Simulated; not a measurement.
**AlClH$_{4}$N$_{2}$: density, localisation and related maps**

```xyz
8

Al   -0.0022    0.0238   -0.1165
Cl   -0.0129    0.1392    2.0706
N     1.5800    0.1004   -0.9235
H     1.7220    0.0537   -1.9213
H     2.4506    0.1957   -0.4218
N    -1.5768   -0.1371   -0.9265
H    -2.4521   -0.1802   -0.4259
H    -1.7087   -0.1955   -1.9250
```

Method: RKS PBE0-D4/6-31G.

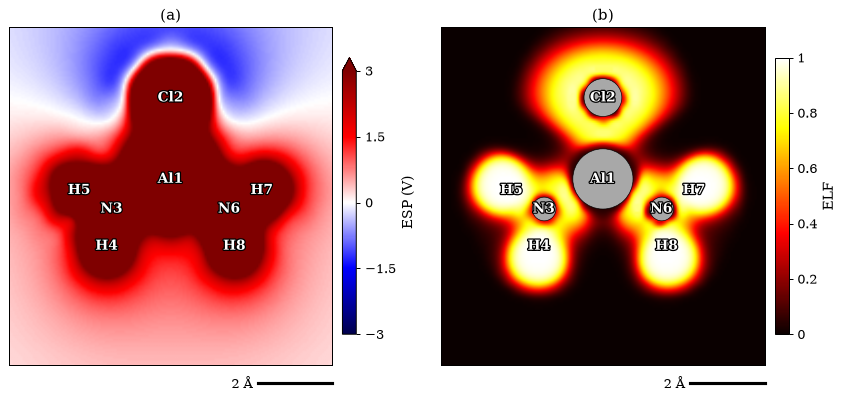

Figure 1. (a) molecular electrostatic potential; (b) electron localisation function on the molecular plane. Grey discs cover the atomic cores in the ELF map.

### What do the fields say about this system?

- The plane passes through Al, Cl, N and H nuclei.
- Al–N (1.78 Å): the ELF peaks at about 0.90 in the valence shell of N, 0.6 Å from its nucleus, and is about 0.45 at the midpoint.
- Al–Cl (2.19 Å): the ELF peaks at about 0.85 in the valence shell of Cl, 1.0 Å from its nucleus, and is about 0.80 at the midpoint.
- N–H (1.01 Å): the ELF climbs to about 1 towards the hydrogen, as it does in any bond to H (an ordinary covalent bond to hydrogen).
- The ELF also peaks beside Cl2, away from the bonds: lone-pair regions.
- In this plane, outside the dense part of the molecule, the potential is most negative (−1.2 V) near Cl2.

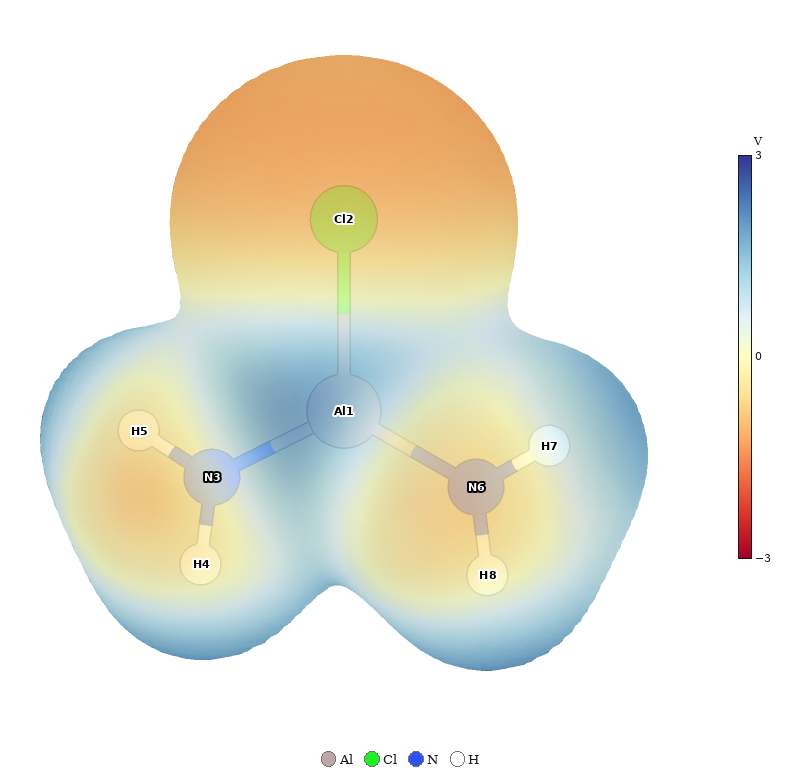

Figure 2. The molecular electrostatic potential painted on the density surface at 0.002 e/bohr³, seen at a tilt; red is negative and blue positive.

### Describe the electrostatic potential map.

The most negative region (about −1.2 V) lies over Cl2, the most positive (about +2.0 V) over Al1, H4 and H8.

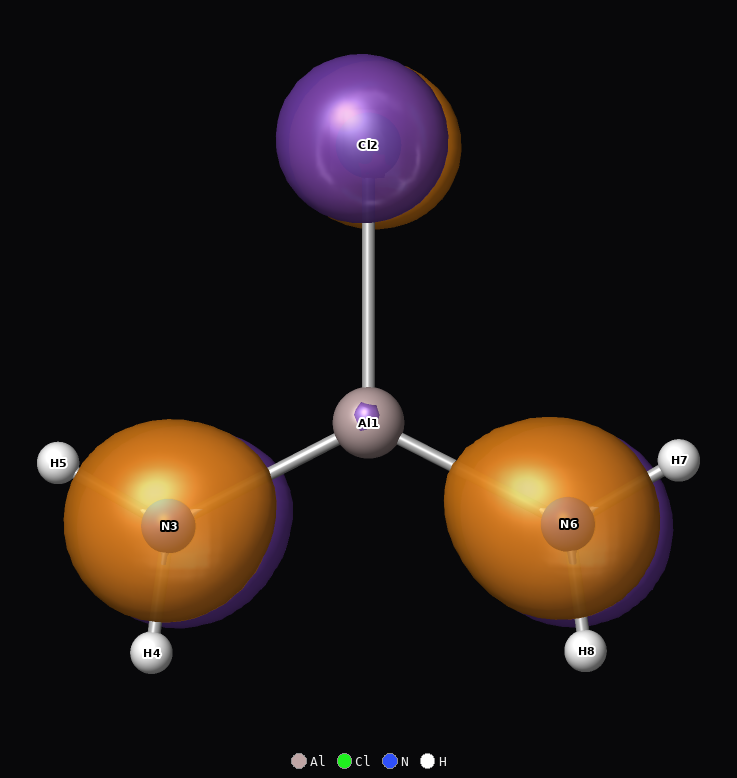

Figure 3. The HOMO−1 at ±0.15 Å⁻³ᐟ² (orange and purple are the two phases), seen across its widest extent.

### Where does this orbital lie, and at what energy?

By Hirshfeld shares it lies mainly on N3 (about 30 %), N6 (about 30 %), Cl2 (about 15 %) and Al1 (about 15 %); it changes sign across the molecular plane (π type); π-bonding across Al1–N3 and Al1–N6; π-antibonding (a node) across Al1–Cl2. Its energy is −7.78 eV.

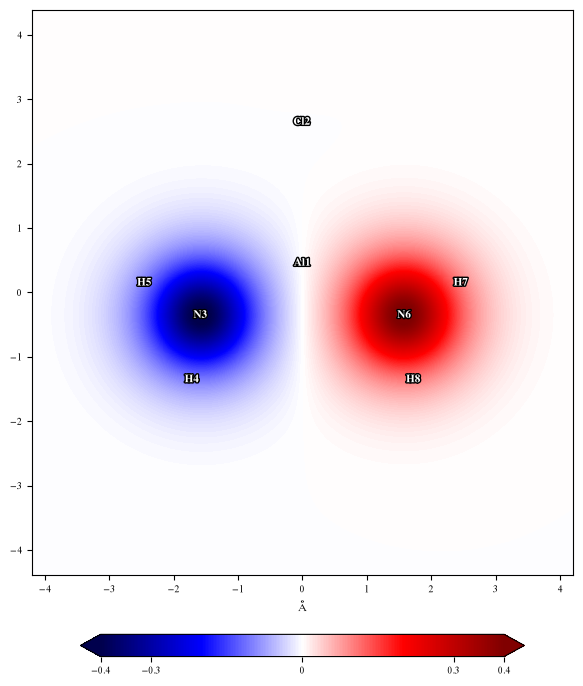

Figure 4. The HOMO on a plane 0.8 Å above the molecular plane (values in Å⁻³ᐟ²; the overall sign is arbitrary).

### Describe this orbital and give its energy.

By Hirshfeld shares it lies mainly on N3 (about 40 %) and N6 (about 40 %); it changes sign across the molecular plane (π type). Its energy is −7.12 eV.

Time and hardware: the PBE0-D4/6-31G relaxation behind this (8 atoms in its input) took 38 s (wall time) on one thread of AMD EPYC 7B13 (Zen 3), with a peak memory of 0.15 GiB. Command: `dft run input.yaml --threads 1 --pin off --max-ram 2048MiB --backend cpu --events-out ev --progress --plain --runs-dir out`. The host was shared, so the time is rough. The program was a development build.
